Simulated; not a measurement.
# Ligand exchange: C2H9ClSi2 + CBrF3 → C2H9FSi2 + CBrClF2

Gas-phase species: C2H9ClSi2 `C[SiH](C)[SiH2]Cl`, singlet; CBrF3 `FC(F)(F)Br`, singlet; C2H9FSi2 `C[SiH](C)[SiH2]F`, singlet; CBrClF2 `FC(F)(Cl)Br`, singlet. The partners trade Cl for F: Si–Cl and C–F bonds give way to Si–F and C–Cl.

Shapes, held fixed at every level: PBE0-D4/def2-TZVP. Flexible molecules stand in one conformer, not always the lowest. Programs: an electronic-structure code. Electronic energies: no zero-point or thermal term.

```
               level                    kind  ΔE (kJ/mol)  less CCSD(T)/def2-TZVPP
   PBE-D4/def2-TZVPP                     GGA        +12.4                     +1.2
r2SCAN-D4/def2-TZVPP                meta-GGA        +15.0                     +3.8
  PBE0-D4/def2-TZVPP           global hybrid        +19.2                     +8.0
  wB97M-V/def2-TZVPP  range-separated hybrid        +14.2                     +3.0
   B2PLYP/def2-TZVPP           double hybrid         +6.6                     -4.6
      MP2/def2-TZVPP     perturbation theory         +7.3                     -3.9
  CCSD(T)/def2-TZVPP   coupled cluster or CI        +11.2                      0.0
```

The highest level, CCSD(T)/def2-TZVPP, gives ΔE = +11.2 kJ/mol; the levels span +6.6 to +19.2. The column of differences is taken from that level and isn't an error. No measured value is set beside it here. Relativity is left out for Br. Outer-core shells of Br are correlated, in sets that cover them unevenly.

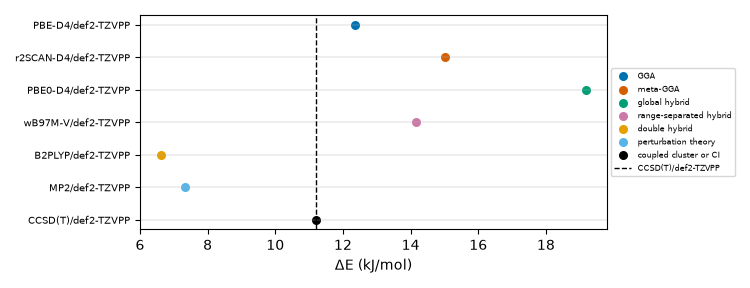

The values of the table, level by level.

Timing: 27 timed runs behind this (inputs of 5 to 14 atoms) took 1.1 s to 24 min of wall time each (median 5.5 s), on 2 to 4 threads of various AMD EPYC and Arm Neoverse processors (where recorded), plus one NVIDIA H100 GPU for 6 of the runs. Some hosts and some GPUs were shared with other jobs. The program was a development build.
